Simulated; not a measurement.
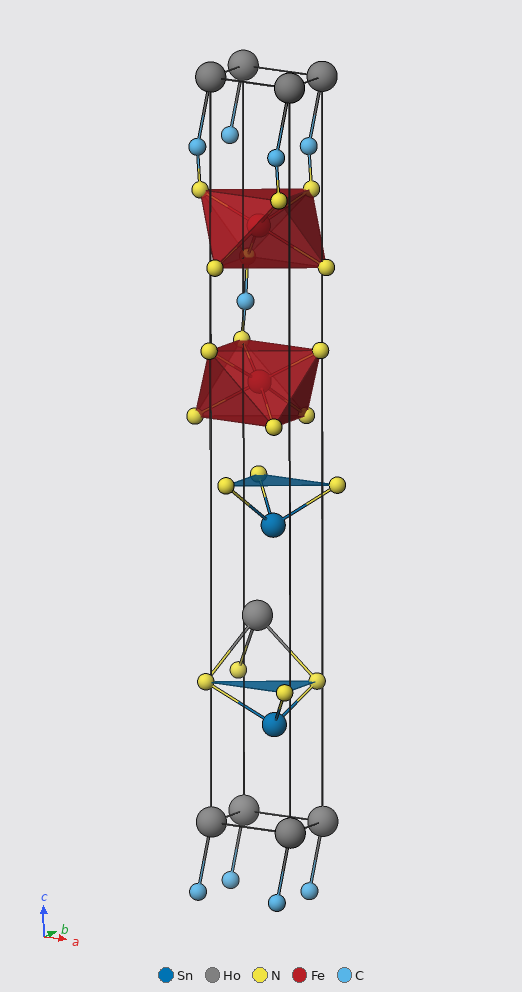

Shown here is a polyhedral view of the crystal, taken slightly off an axis. The frame is the cell (the run's own, in a reduced setting); atoms at its boundary are shown with their periodic copies. Some neighbours outside the box are added.

The cell is given by a = 3.41 Å, b = 3.43 Å, c = 22.42 Å, α = 90.20°, β = 91.08°, γ = 119.66°.

Sticks mark C–Ho up to 2.92 Å, C–N up to 1.71 Å, Fe–N up to 2.64 Å, Ho–N up to 3.42 Å, N–Sn up to 2.73 Å (cut-off distances).

The composition is HoFeSnCN3.

> What does the coordination shell of Sn look like?

Each Sn has three N in a trigonal pyramidal arrangement at about 2.2 to 2.5 Å.

> Describe the coordination of Fe.

Each Fe has six N in a distorted octahedral arrangement at about 2.1 to 2.4 Å.

> What kind of network do the bonds form?

The bonds build SnN, HoSnN and HoFe2C2N4 layers parallel to (001).

About the cell: it is a stack of two materials, with the atoms shaken, and it is unrelaxed. The program was used for an electronic-structure calculation on it.

At this level of theory the cell isn't at rest (forces up to 11.0 eV/Å), so its distances can differ from those at equilibrium, the more so the softer the solid.

The run behind this (14 atoms in its input) took 4.1 min on one thread (processor not recorded). The program was a development build.
